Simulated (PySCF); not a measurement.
# C4H7FOSe: runs on many settings

Aim: see how C4H7FOSe (`CO[C@H](F)C(C)=[Se]`) answers to the choice of functional, basis, grid and SCF options.

The runs use PySCF 2.14.0, with density-fitted response routines of our own; the level of theory stands in each step. All values are computed, except where a source is named. Atoms are numbered from 0 throughout.

## (1) Starting geometry

14 atoms, charge 0, multiplicity 1; geometry from: GFN2-xTB.

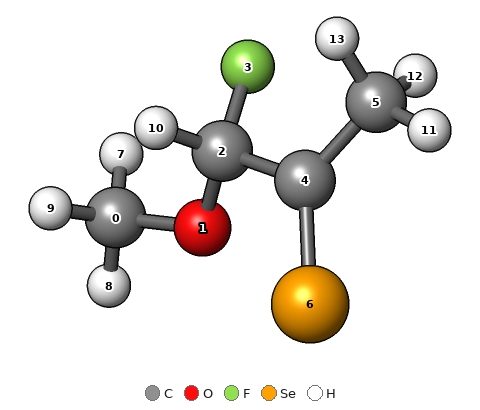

As it starts; carbon grey, oxygen red, fluorine green, selenium orange, hydrogen white, atoms numbered.

## (2) NMR shieldings: PBE0/pcSseg-1

The job: settings as JSON, then the geometry in Å.

```
{"job": {"kind": "nmr", "xc": "PBE0", "basis": "pcSseg-1"}, "charge": 0, "multiplicity": 1}
C      2.466415     0.101633     0.297483
O      1.161693     0.635409     0.178630
C      0.148345    -0.231722     0.458586
F      0.071491    -1.220512    -0.517891
C     -1.143356     0.534404     0.535601
C     -2.360871    -0.142641     0.033680
Se    -1.096648     2.154650     1.208033
H      2.625866    -0.702511    -0.426080
H      3.145075     0.925182     0.091540
H      2.637730    -0.278678     1.310445
H      0.322296    -0.796101     1.399860
H     -3.240647     0.471949     0.202879
H     -2.253879    -0.339866    -1.035055
H     -2.484187    -1.111668     0.520147
```

With the program's defaults for keys left out, this is: GIAO PBE0/pcSseg-1 NMR shielding, non-relativistic, gas phase.

The run is started by

```console
$ OMP_NUM_THREADS=1 python probes_run.py task.json out
```

This one command runs all jobs of the session in turn.

What it wrote:

```text
coarse grid: 55840 points
cycle   1  E = -2732.1725723197  dE = -8.799e-02  |g| = 9.586e-01  |ddm| = 3.491e+00
cycle   2  E = -2732.0287421045  dE =  1.438e-01  |g| = 1.179e+00  |ddm| = 1.461e+00
cycle   3  E = -2732.2541096055  dE = -2.254e-01  |g| = 3.482e-01  |ddm| = 1.167e+00
cycle   4  E = -2732.2752402904  dE = -2.113e-02  |g| = 1.568e-01  |ddm| = 4.414e-01
cycle   5  E = -2732.2813698130  dE = -6.130e-03  |g| = 2.959e-02  |ddm| = 1.851e-01
cycle   6  E = -2732.2815796994  dE = -2.099e-04  |g| = 6.484e-03  |ddm| = 3.014e-02
cycle   7  E = -2732.2815865616  dE = -6.862e-06  |g| = 2.647e-03  |ddm| = 6.673e-03
final grid: 118328 points
cycle   8  E = -2732.2816000976  dE =  2.906e-06  |g| = 4.562e-03  |ddm| = 6.982e-03
cycle   9  E = -2732.2815875536  dE =  1.254e-05  |g| = 8.706e-03  |ddm| = 1.196e-02
cycle  10  E = -2732.2816040918  dE = -1.654e-05  |g| = 1.242e-03  |ddm| = 8.508e-03
cycle  11  E = -2732.2816044361  dE = -3.443e-07  |g| = 1.197e-04  |ddm| = 1.169e-03
cycle  12  E = -2732.2816044400  dE = -3.968e-09  |g| = 1.731e-05  |ddm| = 1.355e-04
cycle  13  E = -2732.2816044401  dE = -6.276e-11  |g| = 3.200e-06  |ddm| = 1.315e-05
converged SCF energy = -2732.2816044401

GIAO shielding tensors (ppm)
atom      isotropic    diamagn.    paramagn.     s11        s22        s33       span
  0 C      128.360     243.663    -115.303     95.664    105.945    183.470     87.805
  1 O      240.989     397.430    -156.441    159.523    278.211    285.234    125.711
  2 C       67.281     241.042    -173.761     42.143     72.629     87.071     44.928
  3 F      328.386     477.456    -149.070    247.164    326.734    411.259    164.095
  4 C     -106.220     263.622    -369.842   -313.939   -131.915    127.195    441.135
  5 C      143.425     245.185    -101.760    114.078    138.310    177.886     63.808
  6 Se    -988.701    2997.493   -3986.194  -4563.222   -313.999   1911.120   6474.342
  7 H       27.690      28.892      -1.202     23.045     26.308     33.716     10.672
  8 H       27.761      27.997      -0.237     23.771     25.637     33.874     10.103
  9 H       28.217      28.325      -0.108     24.617     25.953     34.081      9.464
 10 H       25.851      30.424      -4.573     22.558     27.204     27.791      5.233
 11 H       27.899      28.375      -0.476     23.686     28.636     31.374      7.688
 12 H       28.066      28.655      -0.589     24.303     28.193     31.703      7.400
 13 H       28.359      28.037       0.322     24.869     27.791     32.416      7.547
```

Run time: 26 s. Hardware: 1 thread of Arm Neoverse V1, shared host; peak memory 0.86 GiB.

The references, computed at this level on geometries of the same kind, shield at (ppm): 1H TMS 31.72, 13C TMS 186.9, 19F CFCl3 170.9, 17O H2O 336.1, 77Se Me2Se 1758. Their shielding less the atom's gives the shift. The references are single molecules in the gas phase, so shifts against H2O, NH3, PH3, H3PO4 or CFCl3 are not on the usual liquid scales and can be off by tens of ppm. Atoms listed in one row are averaged.

```tsv
atoms	environment	σ (ppm)	δ (ppm)
C4	carbon double-bonded to a heavier main-group atom	-106.2	293.1
C2	sp3 CH bonded to F and O	67.3	119.6
C0	methyl carbon bonded to O	128.4	58.6
C5	methyl carbon	143.4	43.5
H10	hydrogen on an sp3 CH bonded to F and O	25.85	5.87
H7, H8, H9	hydrogen on a methyl carbon bonded to O	27.89	3.83
H11, H12, H13	hydrogen on a methyl carbon	28.11	3.61
O1	ether oxygen	241.0	95.1
F3	fluorine on an sp3 carbon	328.4	-157.4
Se6	selenium bonded to C	-989	2747
```

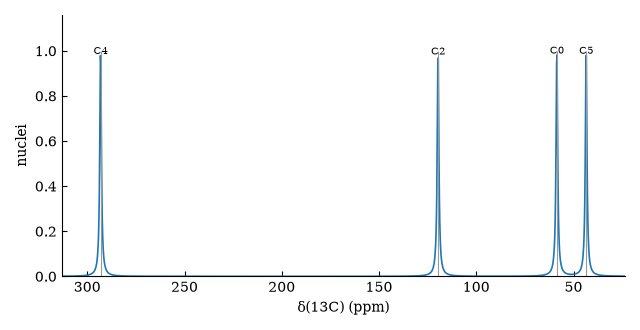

13C lines at the computed shifts, without couplings. Lines are broadened to a width of 1.00 ppm (Lorentzian).

The run also stored atomic charges by several schemes (e):

```tsv
atoms	Mulliken	IAO	Hirshfeld	ESP fit
C0	-0.03	-0.21	-0.04	-0.44
O1	-0.48	-0.36	-0.13	-0.29
C2	0.56	0.34	0.12	0.59
F3	-0.34	-0.34	-0.12	-0.30
C4	-0.52	-0.09	0.02	-0.04
C5	-0.12	-0.43	-0.13	-0.28
Se6	0.05	0.01	-0.07	-0.13
```

IAO charges:

C0 -0.21; O1 -0.36; C2 0.34; F3 -0.34; C4 -0.09; C5 -0.43; Se6 0.01; H7 0.14; H8 0.17; H9 0.13; H10 0.13; H11 0.17; H12 0.18; H13 0.17

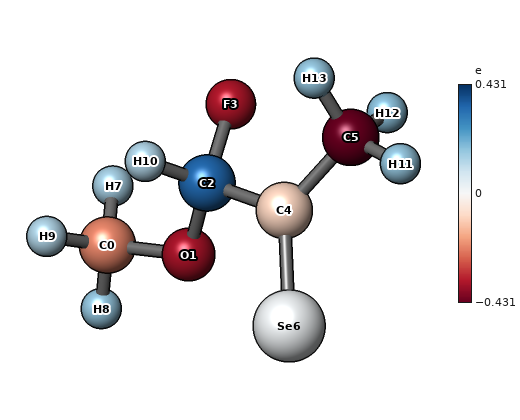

IAO charges, as colours on the atoms.

Mayer bond orders: C0–O1 0.89, O1–C2 1.06, C2–F3 0.89, C2–C4 0.89, C4–C5 1.05, C4–Se6 1.90.

## (3) TDDFT and polarisability: PBE0/def2-SVPD

The job, as its differences from that of step 2:

```diff
@@ -1,2 +1,2 @@
-{"job": {"kind": "nmr", "xc": "PBE0", "basis": "pcSseg-1"}, "charge": 0, "multiplicity": 1}
+{"job": {"kind": "uv", "xc": "PBE0", "basis": "def2-SVPD", "nstates": 6, "ntriplets": 2}, "charge": 0, "multiplicity": 1}
 C      2.466415     0.101633     0.297483
```

Method: TDDFT PBE0/def2-SVPD, vertical, gas phase, core orbitals frozen in the response.

What it wrote:

```text
coarse grid: 55840 points
cycle   1  E = -2731.9553447323  dE = -2.252e-02  |g| = 7.025e-01  |ddm| = 5.483e+00
cycle   2  E = -2731.7819724371  dE =  1.734e-01  |g| = 1.153e+00  |ddm| = 2.234e+00
cycle   3  E = -2732.0429385612  dE = -2.610e-01  |g| = 2.177e-01  |ddm| = 1.574e+00
cycle   4  E = -2732.0533251051  dE = -1.039e-02  |g| = 8.555e-02  |ddm| = 3.893e-01
cycle   5  E = -2732.0553498791  dE = -2.025e-03  |g| = 1.655e-02  |ddm| = 1.405e-01
cycle   6  E = -2732.0554130859  dE = -6.321e-05  |g| = 6.066e-03  |ddm| = 2.933e-02
cycle   7  E = -2732.0554197447  dE = -6.659e-06  |g| = 1.528e-03  |ddm| = 8.643e-03
final grid: 118328 points
cycle   8  E = -2732.0554322976  dE =  8.558e-07  |g| = 2.565e-03  |ddm| = 8.748e-03
cycle   9  E = -2732.0554282622  dE =  4.035e-06  |g| = 4.881e-03  |ddm| = 9.088e-03
cycle  10  E = -2732.0554335972  dE = -5.335e-06  |g| = 6.724e-04  |ddm| = 6.397e-03
cycle  11  E = -2732.0554337104  dE = -1.132e-07  |g| = 7.267e-05  |ddm| = 9.140e-04
cycle  12  E = -2732.0554337118  dE = -1.405e-09  |g| = 1.229e-05  |ddm| = 1.190e-04
cycle  13  E = -2732.0554337118  dE = -2.456e-11  |g| = 4.099e-06  |ddm| = 2.050e-05
converged SCF energy = -2732.0554337118

Static polarisability (au): isotropic 84.404, principal 63.663 89.749 99.800

Singlet excitations
state   eV       nm        f      main configurations
  1   1.9572    633.5   0.00005   H->L 1.00
  2   4.9280    251.6   0.01797   H-2->L 0.91
  3   5.1112    242.6   0.19677   H-1->L 0.84
  4   5.5364    223.9   0.00232   H-3->L 0.88, H-4->L 0.09
  5   5.6956    217.7   0.07781   H->L+1 0.91
  6   5.8449    212.1   0.01385   H->L+2 0.80, H->L+3 0.14

Triplet excitations (Tamm-Dancoff, eV): 1.4850 2.5424
```

Wall time 36 s (1 thread of Arm Neoverse V1, shared host); peak memory 0.98 GiB.

The orbitals next to the gap, with their largest atomic shares:

```tsv
orbital	eV	atoms
HOMO−3	-9.54	O1 30 %, F3 14 %, C2 11 %
HOMO−2	-8.72	O1 58 %, C0 13 %, H9 6 %
HOMO−1	-7.96	Se6 48 %, C4 32 %, C5 7 %
HOMO	-6.16	Se6 76 %, C4 11 %, O1 4 %
LUMO	-2.57	Se6 43 %, C4 38 %, C5 5 %
LUMO+1	0.56	Se6 25 %, C5 12 %, C0 10 %
LUMO+2	0.92	Se6 73 %, C0 5 %, C4 4 %
```

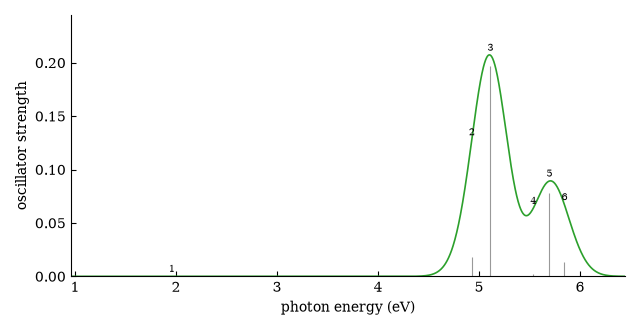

Absorption spectrum from the 6 singlet states computed; above the last one it falls off for lack of states. Lines are broadened to a width of 0.40 eV (Gaussian).

Further results of this job:

```tsv
property	computed
dipole moment (D)	1.98
polarisability (Å³)	12.51
HOMO–LUMO gap (eV)	3.59
−ε(HOMO) (eV)	6.16
```

## (4) J couplings: BP86/def2-SVPD

The job, as its differences from that of step 3:

```diff
@@ -1,2 +1,2 @@
-{"job": {"kind": "uv", "xc": "PBE0", "basis": "def2-SVPD", "nstates": 6, "ntriplets": 2}, "charge": 0, "multiplicity": 1}
+{"job": {"kind": "j", "xc": "BP86", "basis": "def2-SVPD"}, "charge": 0, "multiplicity": 1}
 C      2.466415     0.101633     0.297483
```

With the program's defaults for keys left out, this is: BP86/def2-SVPD indirect spin-spin coupling, non-relativistic, gas phase.

What it wrote:

```text
coarse grid: 55840 points
cycle   1  E = -2732.8615004305  dE = -1.525e-01  |g| = 7.611e-01  |ddm| = 5.831e+00
cycle   2  E = -2732.5272877019  dE =  3.342e-01  |g| = 1.509e+00  |ddm| = 2.746e+00
cycle   3  E = -2732.9528158643  dE = -4.255e-01  |g| = 2.958e-01  |ddm| = 2.009e+00
cycle   4  E = -2732.9630633315  dE = -1.025e-02  |g| = 1.846e-01  |ddm| = 5.686e-01
cycle   5  E = -2732.9719306538  dE = -8.867e-03  |g| = 8.134e-02  |ddm| = 3.448e-01
cycle   6  E = -2732.9737822892  dE = -1.852e-03  |g| = 2.168e-02  |ddm| = 1.124e-01
cycle   7  E = -2732.9738573665  dE = -7.508e-05  |g| = 7.182e-03  |ddm| = 3.419e-02
cycle   8  E = -2732.9738678498  dE = -1.048e-05  |g| = 1.251e-03  |ddm| = 1.044e-02
cycle   9  E = -2732.9738683389  dE = -4.891e-07  |g| = 3.938e-04  |ddm| = 3.060e-03
final grid: 118328 points
cycle  10  E = -2732.9738529378  dE = -3.530e-08  |g| = 5.701e-04  |ddm| = 1.086e-02
cycle  11  E = -2732.9738528844  dE =  5.341e-08  |g| = 8.618e-04  |ddm| = 2.445e-03
cycle  12  E = -2732.9738530508  dE = -1.664e-07  |g| = 4.982e-05  |ddm| = 1.411e-03
cycle  13  E = -2732.9738530515  dE = -6.326e-10  |g| = 1.659e-05  |ddm| = 9.987e-05
converged SCF energy = -2732.9738530515

Indirect spin-spin couplings (Hz)
  i      j    bonds     total        FC       PSO       DSO        SD
  0 C    1 O    1     31.464    32.588    -0.981    -0.143         -
  0 C    2 C    2     -3.384    -3.135    -0.261     0.013         -
  0 C    3 F    3      0.263     0.399    -0.044    -0.002    -0.090
  0 C    4 C    3      9.762     9.738     0.078    -0.054         -
  0 C    5 C    4      0.637     0.650     0.057    -0.070         -
  0 C    7 H    1    173.545   172.592     0.090     0.863         -
  0 C    8 H    1    177.900   176.995     0.097     0.808         -
  0 C    9 H    1    162.910   161.885     0.164     0.862         -
  0 C   10 H    3      4.959     4.871    -0.048     0.136         -
  0 C   11 H    5      0.508     0.612     0.217    -0.321         -
  1 O    2 C    1     28.822    25.612     3.422    -0.212         -
  1 O    3 F    2    -44.030   -29.863    -7.144    -0.030    -6.993
  1 O    4 C    2    -21.497   -21.665     0.242    -0.075         -
  1 O    5 C    3     -0.992    -1.020     0.003     0.025         -
  1 O    7 H    2     -2.811    -2.311    -0.549     0.049         -
  1 O    8 H    2    -11.977   -11.264    -0.698    -0.015         -
  1 O    9 H    2     -1.988    -1.461    -0.578     0.051         -
  1 O   10 H    2     -2.646    -2.904     0.253     0.005         -
  1 O   11 H    4     -0.965    -1.024    -0.111     0.170         -
  1 O   12 H    4      2.224     2.195    -0.018     0.047         -
  1 O   13 H    4      0.875     0.794    -0.064     0.146         -
  2 C    3 F    1   -439.871  -457.565     3.990     1.229    12.476
  2 C    4 C    1    105.471   106.707    -1.701     0.465         -
  2 C    5 C    2      7.223     7.258    -0.108     0.073         -
  2 C    7 H    3      2.097     2.163    -0.142     0.075         -
  2 C    8 H    3     13.558    13.694     0.339    -0.475         -
  2 C    9 H    3      2.229     2.244    -0.200     0.184         -
  2 C   10 H    1    200.649   199.686    -0.743     1.707         -
  2 C   11 H    3      8.034     8.083     0.215    -0.264         -
  2 C   12 H    3      2.454     2.387    -0.092     0.158         -
  2 C   13 H    3      2.137     2.009    -0.136     0.265         -
  3 F    4 C    2     39.820    42.976    -3.836     0.324     0.356
  3 F    5 C    3      9.035     9.969    -1.160     0.201     0.025
  3 F    7 H    4      4.484     3.983    -0.466     1.159    -0.192
  3 F    8 H    4     -0.605    -0.163     1.046    -1.344    -0.144
  3 F    9 H    4      6.687     6.314     1.282    -0.533    -0.376
  3 F   10 H    2     79.806    81.174     1.960    -0.041    -3.287
  3 F   11 H    4      8.189     8.376     0.940    -1.139     0.012
  3 F   12 H    4      3.574     4.011    -1.696     1.365    -0.106
  3 F   13 H    4      1.045     0.907    -0.516     0.779    -0.125
  4 C    5 C    1     89.246    91.440    -2.538     0.345         -
  4 C    7 H    4     -0.217    -0.224     0.199    -0.192         -
  4 C    9 H    4     -0.634    -0.624     0.096    -0.107         -
  4 C   10 H    2     -4.433    -4.703    -0.138     0.408         -
  4 C   11 H    2     -7.877    -7.492    -0.653     0.268         -
  4 C   12 H    2    -15.974   -16.139    -0.131     0.296         -
  4 C   13 H    2    -14.199   -14.259    -0.201     0.261         -
  5 C   10 H    3      0.738     0.699     0.097    -0.058         -
  5 C   11 H    1    162.563   160.915     0.760     0.888         -
  5 C   12 H    1    152.697   150.894     0.896     0.907         -
  5 C   13 H    1    150.456   148.599     0.966     0.891         -
  7 H    8 H    2    -11.227   -10.718     1.893    -2.403         -
  7 H    9 H    2     -9.641    -9.211     1.768    -2.198         -
  7 H   10 H    4      0.693     0.643     0.229    -0.179         -
  7 H   11 H    6     -0.328    -0.027     0.772    -1.073         -
  7 H   13 H    6     -0.169    -0.037     0.556    -0.689         -
  8 H    9 H    2    -11.733   -11.230     1.900    -2.402         -
  8 H   10 H    4     -0.481    -0.140     1.253    -1.593         -
  8 H   11 H    6     -0.327     0.066     0.732    -1.125         -
  8 H   12 H    6     -0.173     0.043     0.646    -0.863         -
  8 H   13 H    6     -0.252     0.040     0.806    -1.097         -
  9 H   10 H    4      1.098     0.348    -1.418     2.168         -
  9 H   11 H    6     -0.362    -0.006     0.713    -1.069         -
  9 H   12 H    6     -0.293    -0.057     0.744    -0.980         -
  9 H   13 H    6     -0.185    -0.070     0.432    -0.546         -
 10 H   11 H    4     -0.621    -0.333     0.956    -1.244         -
 10 H   12 H    4     -2.586    -2.362     0.992    -1.216         -
 10 H   13 H    4     -1.416    -1.830    -0.465     0.878         -
 11 H   12 H    2    -12.062   -12.015     1.994    -2.041         -
 11 H   13 H    2    -11.333   -11.252     2.054    -2.134         -
 12 H   13 H    2    -19.041   -19.022     1.773    -1.792         -
```

Run time: 42 s. Hardware: 1 thread of Arm Neoverse V1, shared host; peak memory 0.87 GiB.

The basis is not made for couplings: without tight functions at the nuclei these values are rough.

A choice of the couplings up to four bonds, sorted by the number of bonds, with means over like pairs; isotopes 13C, 19F, 1H, 17O:

```tsv
pair	bonds	J (Hz)	Fermi contact (Hz)	dihedral (°)
C2–F3	1	-439.9	-457.6	–
C2–H10	1	200.6	199.7	–
C0–H7	1	171.5	170.5	–
C5–H11	1	155.2	153.5	–
C2–C4	1	105.5	106.7	–
C4–C5	1	89.2	91.4	–
C0–O1	1	31.5	32.6	–
O1–C2	1	28.8	25.6	–
F3–H10	2	79.8	81.2	–
O1–F3	2	-44.0	-29.9	–
F3–C4	2	39.8	43.0	–
O1–C4	2	-21.5	-21.7	–
H11–H12	2	-14.1	-14.1	–
C4–H11	2	-12.7	-12.6	–
H7–H8	2	-10.9	-10.4	–
C2–C5	2	7.2	7.3	–
O1–H7	2	-5.6	-5.0	–
C0–C4	3	9.8	9.7	170
F3–C5	3	9.0	10.0	23
C2–H7	3	6.0	6.0	–
C0–H10	3	5.0	4.9	47
C2–H11	3	4.2	4.2	–
F3–H11	4	4.3	4.4	–
F3–H7	4	3.5	3.4	–
H10–H11	4	-1.5	-1.5	–
```

The spin-dipole term was solved for some atoms only; pairs without it lack that part.

The response was solved for the nuclei of C, F, H alone, so couplings that need other nuclei can be missing.

Quadrupole couplings from the field gradients of the same density:

```tsv
atom	isotope	eQq/h (MHz)	η
O1	17O	-10.4	0.85
```

Joined with the shifts from before (PBE0/pcSseg-1, unscaled), the couplings predict the line list below for 600 MHz.

1H NMR δ 5.87 (dq, J = 79.8, 1.5 Hz, 1H), 3.83 (d, J = 3.5 Hz, 3H), 3.61 (dd, J = 4.3, 1.5 Hz, 3H).

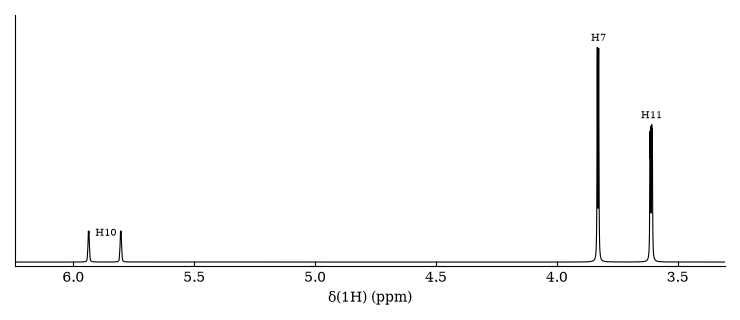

Simulated proton spectrum at 600 MHz, by exact diagonalisation of each spin system; lines 1.2 Hz wide, exchangeable protons uncoupled.

## (5) Nuclear shieldings: LDA/pcSseg-0

The job, as its differences from that of step 4:

```diff
@@ -1,2 +1,2 @@
-{"job": {"kind": "j", "xc": "BP86", "basis": "def2-SVPD"}, "charge": 0, "multiplicity": 1}
+{"job": {"kind": "nmr", "xc": "LDA", "basis": "pcSseg-0", "pop": true, "scf": {"level_shift": 0.1}, "grid": 1}, "charge": 0, "multiplicity": 1}
 C      2.466415     0.101633     0.297483
```

Level: GIAO LDA/pcSseg-0 NMR shielding, non-relativistic, gas phase.

What it wrote:

```text
final grid: 55840 points
cycle   1  E = -2723.6686266208  dE = -6.831e-01  |g| = 7.807e-01  |ddm| = 3.939e+00
cycle   2  E = -2723.3430200023  dE =  3.256e-01  |g| = 1.489e+00  |ddm| = 2.791e+00
cycle   3  E = -2723.7902283204  dE = -4.472e-01  |g| = 2.491e-01  |ddm| = 1.468e+00
cycle   4  E = -2723.8051461268  dE = -1.492e-02  |g| = 5.276e-02  |ddm| = 3.355e-01
cycle   5  E = -2723.8058891689  dE = -7.430e-04  |g| = 2.513e-02  |ddm| = 1.099e-01
cycle   6  E = -2723.8060433351  dE = -1.542e-04  |g| = 1.138e-02  |ddm| = 3.975e-02
cycle   7  E = -2723.8060808499  dE = -3.751e-05  |g| = 3.967e-03  |ddm| = 1.564e-02
cycle   8  E = -2723.8060857020  dE = -4.852e-06  |g| = 9.664e-04  |ddm| = 4.557e-03
cycle   9  E = -2723.8060860676  dE = -3.656e-07  |g| = 2.499e-04  |ddm| = 1.563e-03
cycle  10  E = -2723.8060860865  dE = -1.895e-08  |g| = 1.477e-04  |ddm| = 5.519e-04
cycle  11  E = -2723.8060860898  dE = -3.243e-09  |g| = 5.620e-05  |ddm| = 1.760e-04
cycle  12  E = -2723.8060860909  dE = -1.133e-09  |g| = 1.132e-05  |ddm| = 1.075e-04
cycle  13  E = -2723.8060860909  dE = -3.774e-11  |g| = 2.936e-06  |ddm| = 2.468e-05
level shift removed, Fock matrix diagonalised once more
converged SCF energy = -2723.8060860909

GIAO shielding tensors (ppm)
atom      isotropic    diamagn.    paramagn.     s11        s22        s33       span
  0 C      129.549     245.445    -115.896     91.800    105.834    191.013     99.213
  1 O      241.033     398.557    -157.524    154.696    279.631    288.770    134.074
  2 C       58.927     243.512    -184.585     27.517     65.948     83.316     55.798
  3 F      324.321     474.016    -149.695    241.037    304.342    427.584    186.547
  4 C     -108.577     265.821    -374.398   -294.307   -160.964    129.540    423.846
  5 C      143.487     247.791    -104.304    106.562    140.519    183.379     76.817
  6 Se   -1828.132    2988.022   -4816.154  -7026.380   -412.554   1954.537   8980.918
  7 H       28.406      27.839       0.566     23.539     27.068     34.610     11.070
  8 H       28.325      27.661       0.664     24.062     26.225     34.689     10.628
  9 H       29.059      27.939       1.119     25.113     27.016     35.048      9.936
 10 H       26.181      29.594      -3.413     22.599     26.979     28.965      6.366
 11 H       28.649      29.951      -1.302     25.049     27.966     32.931      7.882
 12 H       28.454      28.359       0.095     24.649     28.311     32.402      7.753
 13 H       28.840      28.694       0.146     25.330     27.946     33.243      7.913
```

Run time: 11 s. Hardware: 1 thread of Arm Neoverse V1, shared host; peak memory 0.59 GiB.

Key values: δ C4 301.2, C2 133.7, C0 63.1, C5 49.2, H10 6.53, H7 4.11 ppm (means over like atoms).

(Part 1 of 2 ends here.)
